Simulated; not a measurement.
# Run report: CH$_{5}$AlBF, molecular dynamics (part 2 of 2)

Continued. System: CH$_{5}$AlBF. Method: RKS BLYP/6-31G*. The geometry comes from this level: PBE0-D4/def2-TZVP.

Geometry of the input (Å):
```
B  0.0410  1.3099  -0.5914
C  0.5997  -0.0382  -0.6465
F  1.3460  -0.5308  0.5953
Al -0.4875  -0.9899  0.7844
H  -0.6007  1.6313  -1.5493
H  0.1202  1.9998  0.3785
H  0.9012  -0.7124  -1.4363
H  -0.6714  -2.5276  0.4891
H  -1.1600  -0.1883  1.9590
```

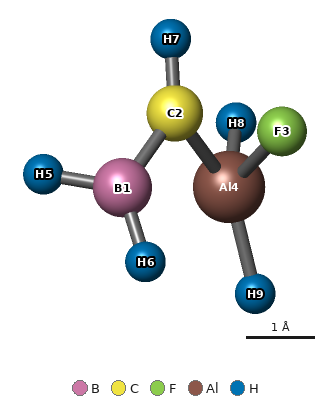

**Figure 1.** The geometry at step 13 of the log (ball-and-stick view, seen at a tilt; atoms are numbered from 1 in the order of the input).

### Trajectory as extended XYZ, continued
```
9
Properties=species:S:1:pos:R:3:forces:R:3 step=6 time_fs=6.0 energy=-11105.40846 temperature=232.1
B     0.0395    1.3226   -0.5582   -0.3430  -1.1773  -0.8818
C     0.5839   -0.0873   -0.6694    0.5645   1.5183  -0.0892
F     1.3649   -0.5273    0.5967    0.3681  -0.3760   1.2090
Al   -0.4878   -0.9660    0.7752   -0.2684  -0.4986   0.3666
H    -0.6309    1.5235   -1.5507    0.0875   0.3607   0.1398
H    -0.0470    2.0337    0.4233    0.3301  -0.3452  -0.3089
H     1.0526   -0.8096   -1.3554   -0.7016   0.6082  -0.4906
H    -0.7647   -2.4622    0.4175    0.0083  -0.4342  -0.0981
H    -1.1649   -0.3388    2.0408   -0.0455   0.3442   0.1532
9
Properties=species:S:1:pos:R:3:forces:R:3 step=7 time_fs=7.0 energy=-11105.38460 temperature=205.7
B     0.0389    1.3222   -0.5535   -0.4817  -1.4016  -1.3488
C     0.5827   -0.0928   -0.6745    0.4106   1.9759   0.3002
F     1.3689   -0.5273    0.5990    0.2902  -0.4010   1.1620
Al   -0.4881   -0.9624    0.7739   -0.3839  -0.7018   0.4962
H    -0.6403    1.5181   -1.5569    0.2312   0.3235   0.3386
H    -0.0667    2.0271    0.4176    0.3543  -0.2213  -0.1108
H     1.0556   -0.8033   -1.3496   -0.5398   0.3359  -0.7630
H    -0.7814   -2.4720    0.4010    0.0595  -0.1816  -0.0340
H    -1.1706   -0.3512    2.0651    0.0597   0.2720  -0.0405
9
Properties=species:S:1:pos:R:3:forces:R:3 step=8 time_fs=8.0 energy=-11105.36112 temperature=180.6
B     0.0379    1.3206   -0.5500   -0.5628  -1.5859  -1.7220
C     0.5819   -0.0967   -0.6794    0.2493   2.3627   0.6599
F     1.3731   -0.5275    0.6019    0.2011  -0.4221   1.0629
Al   -0.4885   -0.9590    0.7729   -0.4902  -0.8973   0.6132
H    -0.6476    1.5158   -1.5598    0.3226   0.2885   0.4565
H    -0.0830    2.0185    0.4108    0.3637  -0.0792   0.1084
H     1.0535   -0.7938   -1.3511   -0.3553   0.0616  -0.9819
H    -0.7975   -2.4835    0.3841    0.1125   0.0701   0.0343
H    -1.1757   -0.3610    2.0890    0.1590   0.2016  -0.2312
9
Properties=species:S:1:pos:R:3:forces:R:3 step=9 time_fs=9.0 energy=-11105.34809 temperature=167.1
B     0.0364    1.3176   -0.5480   -0.5858  -1.6840  -1.9303
C     0.5813   -0.0987   -0.6838    0.1664   2.5548   0.8809
F     1.3773   -0.5279    0.6053    0.1018  -0.4365   0.9153
Al   -0.4890   -0.9560    0.7720   -0.5707  -1.0641   0.7045
H    -0.6517    1.5162   -1.5584    0.3501   0.2586   0.4776
H    -0.0958    2.0090    0.4050    0.3656   0.0424   0.2952
H     1.0480   -0.7836   -1.3621   -0.2285  -0.1031  -1.0457
H    -0.8126   -2.4943    0.3676    0.1604   0.2893   0.0977
H    -1.1794   -0.3688    2.1107    0.2407   0.1425  -0.3952
9
Properties=species:S:1:pos:R:3:forces:R:3 step=10 time_fs=10.0 energy=-11105.35617 temperature=176.1
B     0.0344    1.3130   -0.5478   -0.5600  -1.6539  -1.9184
C     0.5808   -0.0986   -0.6875    0.2166   2.4755   0.8834
F     1.3816   -0.5286    0.6091   -0.0056  -0.4422   0.7291
Al   -0.4898   -0.9533    0.7714   -0.6155  -1.1892   0.7622
H    -0.6526    1.5192   -1.5524    0.3105   0.2364   0.4001
H    -0.1051    2.0000    0.4021    0.3691   0.1062   0.3979
H     1.0403   -0.7745   -1.3830   -0.2114  -0.0900  -0.8870
H    -0.8261   -2.5024    0.3520    0.1987   0.4572   0.1500
H    -1.1807   -0.3754    2.1287    0.2977   0.1000  -0.5172
9
Properties=species:S:1:pos:R:3:forces:R:3 step=11 time_fs=11.0 energy=-11105.38376 temperature=205.8
B     0.0319    1.3070   -0.5493   -0.4971  -1.4776  -1.6680
C     0.5805   -0.0965   -0.6904    0.3813   2.1513   0.6758
F     1.3859   -0.5295    0.6134   -0.1179  -0.4380   0.5179
Al   -0.4908   -0.9510    0.7711   -0.6195  -1.2663   0.7825
H    -0.6504    1.5244   -1.5425    0.2083   0.2241   0.2332
H    -0.1109    1.9920    0.4030    0.3799   0.0928   0.3880
H     1.0306   -0.7662   -1.4125   -0.2863   0.0725  -0.5277
H    -0.8378   -2.5061    0.3378    0.2245   0.5653   0.1872
H    -1.1792   -0.3809    2.1417    0.3268   0.0759  -0.5888
9
Properties=species:S:1:pos:R:3:forces:R:3 step=12 time_fs=12.0 energy=-11105.41825 temperature=243.4
B     0.0289    1.2997   -0.5522   -0.4093  -1.1703  -1.2159
C     0.5805   -0.0928   -0.6929    0.5861   1.6899   0.3512
F     1.3901   -0.5306    0.6179   -0.2319  -0.4248   0.2954
Al   -0.4920   -0.9492    0.7710   -0.5804  -1.2924   0.7634
H    -0.6463    1.5317   -1.5304    0.0581   0.2223   0.0013
H    -0.1131    1.9849    0.4076    0.3963   0.0113   0.2752
H     1.0181   -0.7572   -1.4470   -0.3824   0.2825  -0.0716
H    -0.8472   -2.5044    0.3255    0.2363   0.6106   0.2073
H    -1.1745   -0.3857    2.1490    0.3272   0.0709  -0.6063
9
Properties=species:S:1:pos:R:3:forces:R:3 step=13 time_fs=13.0 energy=-11105.44863 temperature=277.1
B     0.0256    1.2913   -0.5563   -0.3156  -0.7708  -0.6524
C     0.5810   -0.0876   -0.6950    0.7556   1.2069   0.0262
F     1.3942   -0.5319    0.6225   -0.3444  -0.4041   0.0730
Al   -0.4935   -0.9479    0.7712   -0.4973  -1.2668   0.7044
H    -0.6416    1.5412   -1.5183   -0.1108   0.2266  -0.2503
H    -0.1115    1.9779    0.4148    0.4096  -0.1062   0.1008
H     1.0020   -0.7456   -1.4822   -0.4299   0.4365   0.3578
H    -0.8545   -2.4969    0.3150    0.2335   0.5929   0.2087
H    -1.1667   -0.3899    2.1506    0.2994   0.0850  -0.5683
9
Properties=species:S:1:pos:R:3:forces:R:3 step=14 time_fs=14.0 energy=-11105.47276 temperature=304.3
B     0.0220    1.2822   -0.5609   -0.2472  -0.3198  -0.0987
C     0.5820   -0.0815   -0.6971    0.8472   0.7806  -0.2099
F     1.3982   -0.5334    0.6272   -0.4528  -0.3787  -0.1412
Al   -0.4951   -0.9470    0.7717   -0.3708  -1.1894   0.6071
H    -0.6379    1.5528   -1.5086   -0.2547   0.2242  -0.4578
H    -0.1059    1.9699    0.4230    0.4101  -0.2199  -0.0826
H     0.9817   -0.7297   -1.5140   -0.3919   0.4725   0.6681
H    -0.8595   -2.4836    0.3066    0.2154   0.5126   0.1906
H    -1.1561   -0.3932    2.1467    0.2448   0.1179  -0.4757
9
Properties=species:S:1:pos:R:3:forces:R:3 step=15 time_fs=15.0 energy=-11105.49303 temperature=327.0
B     0.0181    1.2728   -0.5656   -0.2393   0.1533   0.3313
C     0.5838   -0.0748   -0.6994    0.8501   0.4504  -0.3054
F     1.4019   -0.5351    0.6319   -0.5547  -0.3511  -0.3418
Al   -0.4968   -0.9465    0.7724   -0.2038  -1.0614   0.4759
H    -0.6367    1.5666   -1.5033   -0.3285   0.1961  -0.5568
H    -0.0964    1.9597    0.4305    0.3910  -0.2973  -0.2304
H     0.9577   -0.7093   -1.5395   -0.2631   0.3697   0.8073
H    -0.8624   -2.4655    0.3000    0.1819   0.3719   0.1524
H    -1.1431   -0.3955    2.1383    0.1665   0.1683  -0.3326
9
Properties=species:S:1:pos:R:3:forces:R:3 step=16 time_fs=16.0 energy=-11105.50736 temperature=342.6
B     0.0141    1.2636   -0.5700   -0.3103   0.6273   0.5695
C     0.5862   -0.0676   -0.7019    0.7742   0.2298  -0.2396
F     1.4053   -0.5370    0.6363   -0.6484  -0.3232  -0.5254
Al   -0.4986   -0.9465    0.7732   -0.0036  -0.8866   0.3206
H    -0.6386    1.5823   -1.5033   -0.3082   0.1268  -0.5141
H    -0.0832    1.9467    0.4357    0.3505  -0.3181  -0.3136
H     0.9312   -0.6853   -1.5572   -0.0583   0.1345   0.7563
H    -0.8636   -2.4438    0.2949    0.1338   0.1766   0.0953
H    -1.1285   -0.3961    2.1266    0.0703   0.2328  -0.1489
9
Properties=species:S:1:pos:R:3:forces:R:3 step=17 time_fs=17.0 energy=-11105.50620 temperature=341.1
B     0.0097    1.2549   -0.5740   -0.4455   1.0767   0.6126
C     0.5893   -0.0603   -0.7047    0.6445   0.1089  -0.0259
F     1.4084   -0.5391    0.6405   -0.7328  -0.2955  -0.6894
Al   -0.5004   -0.9467    0.7742    0.2165  -0.6739   0.1569
H    -0.6435    1.5993   -1.5082   -0.2053   0.0158  -0.3470
H    -0.0666    1.9306    0.4379    0.2909  -0.2747  -0.3191
H     0.9040   -0.6600   -1.5677    0.1923  -0.2021   0.5322
H    -0.8636   -2.4204    0.2907    0.0737  -0.0599   0.0229
H    -1.1132   -0.3945    2.1136   -0.0344   0.3046   0.0567
9
Properties=species:S:1:pos:R:3:forces:R:3 step=18 time_fs=18.0 energy=-11105.48091 temperature=314.0
B     0.0050    1.2471   -0.5774   -0.6035   1.4671   0.5081
C     0.5929   -0.0529   -0.7074    0.5015   0.0437   0.2680
F     1.4112   -0.5413    0.6444   -0.8073  -0.2673  -0.8314
Al   -0.5022   -0.9472    0.7753    0.4355  -0.4390   0.0069
H    -0.6504    1.6164   -1.5164   -0.0599  -0.1192  -0.1127
H    -0.0472    1.9120    0.4371    0.2176  -0.1695  -0.2462
H     0.8787   -0.6367   -1.5731    0.4430  -0.5753   0.2082
H    -0.8628   -2.3975    0.2866    0.0072  -0.3129  -0.0567
H    -1.0982   -0.3899    2.1010   -0.1341   0.3724   0.2559
9
Properties=species:S:1:pos:R:3:forces:R:3 step=19 time_fs=19.0 energy=-11105.43635 temperature=266.6
B    -0.0003    1.2407   -0.5803   -0.7380   1.7652   0.3238
C     0.5969   -0.0455   -0.7100    0.3950  -0.0456   0.5107
F     1.4135   -0.5436    0.6478   -0.8723  -0.2370  -0.9491
Al   -0.5038   -0.9478    0.7763    0.6272  -0.2063  -0.1059
H    -0.6578    1.6323   -1.5258    0.0818  -0.2511   0.1232
H    -0.0257    1.8916    0.4339    0.1378  -0.0159  -0.1081
H     0.8576   -0.6188   -1.5765    0.6387  -0.8848  -0.0777
H    -0.8619   -2.3776    0.2821   -0.0568  -0.5457  -0.1306
H    -1.0845   -0.3818    2.0910   -0.2134   0.4211   0.4137
9
Properties=species:S:1:pos:R:3:forces:R:3 step=20 time_fs=20.0 energy=-11105.39221 temperature=219.7
B    -0.0062    1.2359   -0.5829   -0.8135   1.9510   0.1281
C     0.6012   -0.0381   -0.7121    0.3616  -0.2421   0.5573
F     1.4154   -0.5461    0.6507   -0.9281  -0.2029  -1.0404
Al   -0.5051   -0.9485    0.7773    0.7660  -0.0054  -0.1637
H    -0.6645    1.6459   -1.5339    0.1846  -0.3547   0.3099
H    -0.0029    1.8711    0.4297    0.0590   0.1615   0.0661
H     0.8426   -0.6094   -1.5807    0.7365  -1.0276  -0.1721
H    -0.8616   -2.3629    0.2763   -0.1075  -0.7150  -0.1825
H    -1.0728   -0.3697    2.0848   -0.2588   0.4353   0.4973
```

### Key numbers

```json
{"quantity": "outcome", "value": "finished"}
{"quantity": "mean temperature over the second half", "value": "274 K"}
{"quantity": "trajectory", "value": "20 steps, 20 fs"}
{"quantity": "ensemble", "value": "nvt_nose_hoover"}
{"quantity": "temperature in the input", "value": "500 K"}
{"quantity": "time step", "value": "1 fs"}
{"quantity": "potential energy (last step)", "value": "−11105.3926 eV"}
{"quantity": "SCF solution under orbital rotations (last step)", "value": "stable"}
{"quantity": "largest force (length of the vector) (last step)", "value": "2.118 eV/Å"}
{"quantity": "dipole moment (last step)", "value": "1.05 D"}
{"quantity": "hardware", "value": "2 threads of Arm Neoverse V2, 23 GiB of memory available, shared host"}
{"quantity": "wall time", "value": "25 s (CPU time 47 s)"}
{"quantity": "peak memory", "value": "0.13 GiB"}
```

### Remarks

So short a trajectory is not equilibrated. The mean temperature stays far from the 500 K of the thermostat over the second half: the run isn't equilibrated.
